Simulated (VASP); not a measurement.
**Workfunction calculation of W2C3 (part 1 of 2)**

- system: W2C3 (slab, 5 atoms in the cell)
- method: Kohn-Sham DFT of a periodic cell, PBE, VASP PAW PBE potentials, recommended, no spin polarisation (VASP 6.6.1)

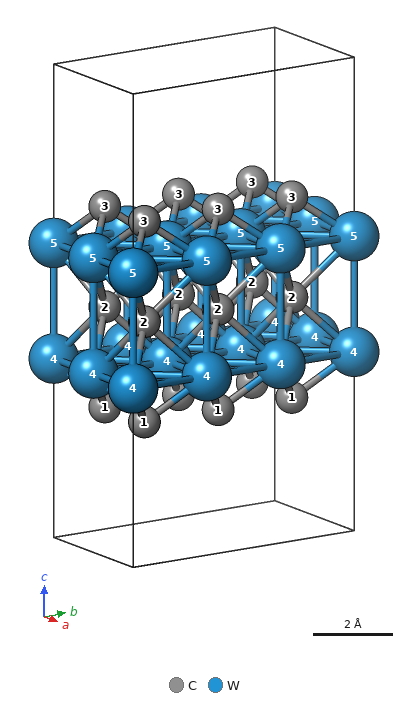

**Figure 1.** The structure (ball-and-stick view of the 2 × 3 repeat of the cell, with the vacuum cut short, seen slightly off an axis; atoms are numbered from 1 in the order of the input). Near neighbours in the crystal (not all of them lie inside the picture): C has 3 W at 2.01 Å; C has 6 W at 2.25 Å; W has 6 C at 2.01 to 2.25 Å and 7 W at 2.92 to 2.97 Å.

## INCAR
```
SYSTEM = W2C3
PREC = Accurate
ENCUT = 520
EDIFF = 1E-7
ISMEAR = 1
SIGMA = 0.1
LREAL = .False.
LASPH = .True.
NELM = 60
ALGO = Fast
ISIF = 2
LWAVE = .False.
LCHARG = .True.
LDIPOL = .True.
IDIPOL = 3
DIPOL = 0.5 0.5 0.500
GGA = PE
LVHAR = .True.
LVACPOTAV = .True.
KPAR = 2
```

## KPOINTS
```
Automatic mesh
0
Gamma
  13 13 1
  0 0 0
```

## POSCAR
```
W2C3                                    
1.0
    1.4613884900      2.5311991400      0.0000000000
   -2.9227769700      0.0000000000      0.0000000000
    0.0000000000      0.0000000000     19.8544543700
  C               W             
     3     2
Selective dynamics
Direct
     0.6666669999999968    0.3333330000000032    0.3563432099999986   F   F   F
     0.6666669999999968    0.3333330000000032    0.4858931542144322   T   T   T
     0.6666669999999968    0.3333330000000032    0.6154556705159002   T   T   T
     0.0000000000000000    0.0000000000000000    0.4112253007795136   T   T   T
     0.0000000000000000    0.0000000000000000    0.5605947506908229   T   T   T
```

Run on 2 threads of AMD EPYC (Zen 3), 64 GiB of memory available, shared host.

Launched with:
```bash
cat potpaw_PBE.64/C/POTCAR potpaw_PBE.64/W_sv/POTCAR > POTCAR
mpirun -np 2 vasp_std > vasp.out
```

## OSZICAR
```
N       E                     dE             d eps       ncg     rms          rms(c)
DAV:   1     0.394005458588E+03    0.39401E+03   -0.23939E+04  1224   0.153E+03
DAV:   2    -0.328339484200E+02   -0.42684E+03   -0.42273E+03  1248   0.422E+02
DAV:   3    -0.555593998518E+02   -0.22725E+02   -0.22243E+02  1256   0.947E+01
DAV:   4    -0.561905952246E+02   -0.63120E+00   -0.63054E+00  1400   0.171E+01
DAV:   5    -0.562062856276E+02   -0.15690E-01   -0.15689E-01  1272   0.260E+00    0.517E+01
RMM:   6    -0.505748105039E+02    0.56315E+01   -0.57024E+01  1362   0.343E+01    0.158E+01
RMM:   7    -0.491996402130E+02    0.13752E+01   -0.11177E+01  1206   0.152E+01    0.111E+01
RMM:   8    -0.488257981547E+02    0.37384E+00   -0.11754E+00  1231   0.623E+00    0.306E+00
RMM:   9    -0.488602530597E+02   -0.34455E-01   -0.58549E-01  1450   0.362E+00    0.104E+00
RMM:  10    -0.488122916415E+02    0.47961E-01   -0.12313E-01  1466   0.168E+00    0.560E-01
RMM:  11    -0.488100585383E+02    0.22331E-02   -0.37164E-02  1373   0.965E-01    0.398E-01
RMM:  12    -0.488083282495E+02    0.17303E-02   -0.67154E-03  1395   0.460E-01    0.685E-02
RMM:  13    -0.488081260873E+02    0.20216E-03   -0.31606E-03  1369   0.276E-01    0.508E-02
RMM:  14    -0.488081491984E+02   -0.23111E-04   -0.10105E-03  1360   0.155E-01    0.258E-02
RMM:  15    -0.488084024296E+02   -0.25323E-03   -0.36746E-04  1467   0.998E-02    0.213E-02
RMM:  16    -0.488085436966E+02   -0.14127E-03   -0.15652E-04  1363   0.586E-02    0.120E-02
RMM:  17    -0.488086351944E+02   -0.91498E-04   -0.59126E-05  1415   0.349E-02    0.108E-02
RMM:  18    -0.488086723239E+02   -0.37129E-04   -0.44526E-05  1365   0.320E-02    0.135E-02
RMM:  19    -0.488087346005E+02   -0.62277E-04   -0.79071E-06  1235   0.148E-02    0.341E-03
RMM:  20    -0.488087938634E+02   -0.59263E-04   -0.16365E-05  1386   0.157E-02    0.628E-03
RMM:  21    -0.488088273963E+02   -0.33533E-04   -0.70917E-06  1234   0.112E-02    0.930E-04
RMM:  22    -0.488088396369E+02   -0.12241E-04   -0.14920E-06  1044   0.460E-03    0.834E-04
RMM:  23    -0.488088461159E+02   -0.64790E-05   -0.75369E-07   899   0.260E-03    0.899E-04
RMM:  24    -0.488088473945E+02   -0.12786E-05   -0.28377E-07   849   0.204E-03    0.182E-04
RMM:  25    -0.488088475342E+02   -0.13974E-06   -0.54882E-08   596   0.105E-03    0.204E-04
RMM:  26    -0.488088475555E+02   -0.21333E-07   -0.13720E-08   457   0.626E-04
   1 F= -.48808848E+02 E0= -.48808962E+02  d E =0.344062E-03
```

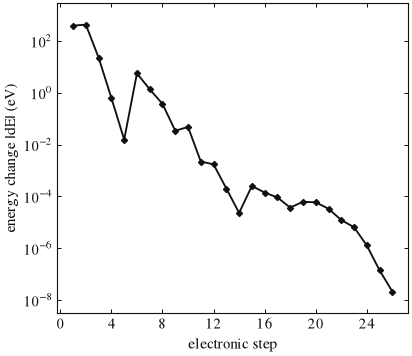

**Figure 2.** Convergence of the self-consistent field: energy change |dE| against the electronic step. It takes 26 electronic steps. The density is held fixed in the first few steps, and dE rises again when its update begins.

## Parts of OUTCAR
```
SYSTEM = W2C3
   PREC = Accurate
   ENCUT = 520
   EDIFF = 1E-7
   ISMEAR = 1
   LREAL = .False.
   LASPH = .True.
   NELM = 60
   ISIF = 2
   GGA = PE

 ion  position               nearest neighbor table
   1  0.667  0.333  0.356-   4 2.01   4 2.01   4 2.01
   2  0.667  0.333  0.486-   4 2.25   4 2.25   4 2.25   5 2.25   5 2.25   5 2.25
   3  0.667  0.333  0.615-   5 2.01   5 2.01   5 2.01
   4  0.000  0.000  0.411-   1 2.01   1 2.01   1 2.01   2 2.25   2 2.25   2 2.25   5 2.97
   5  0.000  0.000  0.561-   3 2.01   3 2.01   3 2.01   2 2.25   2 2.25   2 2.25   4 2.97

  LATTYP: Found a hexagonal cell.
 ALAT       =     2.9227770023
 C/A-ratio  =     6.7930103304

  Lattice vectors:

 A1 = (   1.4613884900,   2.5311991400,   0.0000000000)
 A2 = (  -2.9227769700,   0.0000000000,   0.0000000000)
 A3 = (   0.0000000000,   0.0000000000,  19.8544543700)

Analysis of symmetry for initial positions (statically):
=====================================================================
 Subroutine PRICEL returns:
 Original cell was already a primitive cell.

 Routine SETGRP: Setting up the symmetry group for a
 hexagonal supercell.

 Subroutine GETGRP returns: Found  6 space group operations
 (whereof  6 operations were pure point group operations)
 out of a pool of 24 trial point group operations.

The static configuration has the point symmetry C_3v.

Analysis of symmetry for dynamics (positions and initial velocities):
=====================================================================
 Subroutine PRICEL returns:
 Original cell was already a primitive cell.

 Routine SETGRP: Setting up the symmetry group for a
 hexagonal supercell.

 Subroutine GETGRP returns: Found  6 space group operations
 (whereof  6 operations were pure point group operations)
 out of a pool of 24 trial point group operations.

The dynamic configuration has the point symmetry C_3v.

Analysis of constrained symmetry for selective dynamics:
=====================================================================
 Subroutine PRICEL returns:
 Original cell was already a primitive cell.

 Routine SETGRP: Setting up the symmetry group for a
 hexagonal supercell.

 Subroutine GETGRP returns: Found  6 space group operations
 (whereof  6 operations were pure point group operations)
 out of a pool of 24 trial point group operations.

The constrained configuration has the point symmetry C_3v.

 Subroutine INISYM returns: Found  6 space group operations
 (whereof  6 operations are pure point group operations),
 and found     1 'primitive' translations

----------------------------------------------------------------------------------------

                                     Primitive cell

  volume of cell :     146.8858

  direct lattice vectors                    reciprocal lattice vectors
     1.461388490  2.531199140  0.000000000     0.000000000  0.395069666  0.000000000
    -2.922776970  0.000000000  0.000000000    -0.342140372  0.197534834  0.000000000
     0.000000000  0.000000000 19.854454370     0.000000000  0.000000000  0.050366531

  length of vectors
     2.922777002  2.922776970 19.854454370     0.395069666  0.395069671  0.050366531

  position of ions in fractional coordinates (direct lattice)
     0.666667000  0.333333000  0.356343210
     0.666667000  0.333333000  0.485893154
     0.666667000  0.333333000  0.615455671
     0.000000000  0.000000000  0.411225301
     0.000000000  0.000000000  0.560594751

  ion indices of the primitive-cell ions
   primitive index   ion index
                 1           1
                 2           2
                 3           3
                 4           4
                 5           5

----------------------------------------------------------------------------------------

 KPOINTS: Automatic mesh

Automatic generation of k-mesh.
 Grid dimensions read from file:
 generate k-points for:   13   13    1

 Generating k-lattice:

  Cartesian coordinates                     Fractional coordinates (reciprocal lattice)
     0.000000000  0.030389974  0.000000000     0.076923077  0.000000000  0.000000000
    -0.026318490  0.015194987  0.000000000     0.000000000  0.076923077  0.000000000
     0.000000000  0.000000000  0.050366531     0.000000000  0.000000000  1.000000000

  Length of vectors
     0.030389974  0.030389975  0.050366531

  Shift w.r.t. Gamma in fractional coordinates (k-lattice)
     0.000000000  0.000000000  0.000000000

 Subroutine IBZKPT returns following result:
 ===========================================

 Found     21 irreducible k-points:

 Following reciprocal coordinates:
            Coordinates               Weight
  0.000000  0.000000  0.000000      1.000000
  0.076923  0.000000  0.000000      6.000000
  0.153846  0.000000  0.000000      6.000000
  0.230769  0.000000  0.000000      6.000000
  0.307692  0.000000  0.000000      6.000000
  0.384615  0.000000  0.000000      6.000000
  0.461538  0.000000  0.000000      6.000000
  0.076923  0.076923  0.000000      6.000000
  0.153846  0.076923  0.000000     12.000000
  0.230769  0.076923  0.000000     12.000000
  0.307692  0.076923  0.000000     12.000000
  0.384615  0.076923  0.000000     12.000000
  0.461538  0.076923  0.000000      6.000000
  0.153846  0.153846  0.000000      6.000000
  0.230769  0.153846  0.000000     12.000000
  0.307692  0.153846  0.000000     12.000000
  0.384615  0.153846  0.000000     12.000000
  0.230769  0.230769  0.000000      6.000000
  0.307692  0.230769  0.000000     12.000000
  0.384615  0.230769  0.000000      6.000000
  0.307692  0.307692  0.000000      6.000000
```

The VASP run behind this needed 1.7 min of wall time on 2 MPI ranks of AMD EPYC 7R13 (Zen 3). The machine was shared, so the time is rough.
